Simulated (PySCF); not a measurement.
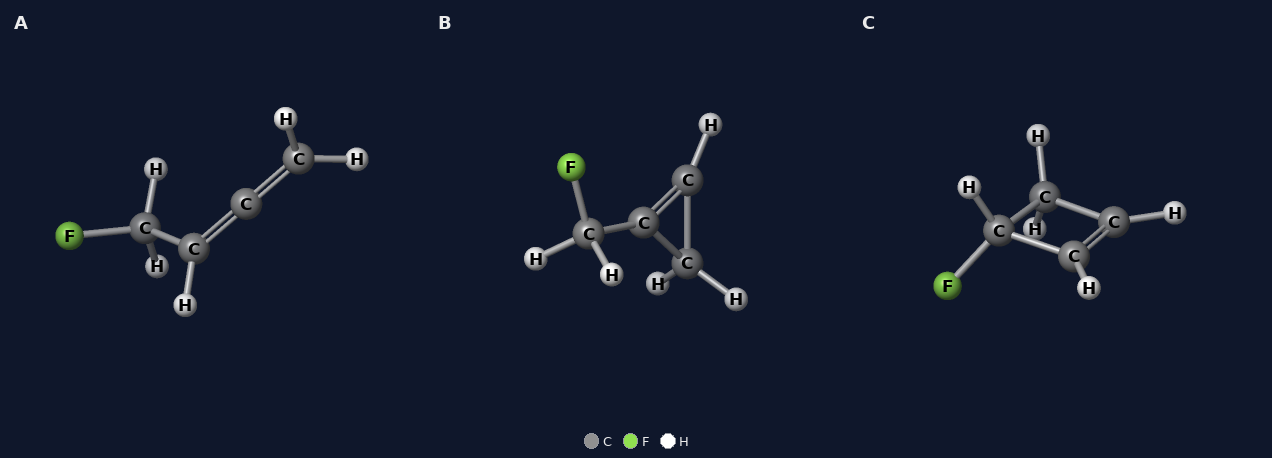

3 stationary structures of one formula. Geometries: PBE0-D3(BJ)/def2-SVP. Electronic energies: PBE0-D3(BJ)/def2-SVP (PySCF 2.14.0), without zero-point energy. No frequency run is at hand to confirm each as a minimum. Each is one conformer, not always the lowest.

### Are they conformers, stereoisomers or constitutional isomers?

They are constitutional isomers of C4H5F: A `C=C=CCF`, B `FCC1=CC1`, C `F[C@H]1C=CC1`.

### Which is lowest in energy, and by how much?

C is lowest; A lies 0.404 eV above it, B lies 1.066 eV above it.

Timing: 3 timed runs behind this (PBE0-D3(BJ)/def2-SVP geometry optimisation; inputs of 10 atoms) needed 8.3 to 16 s of wall time each, on one thread (processor not recorded).
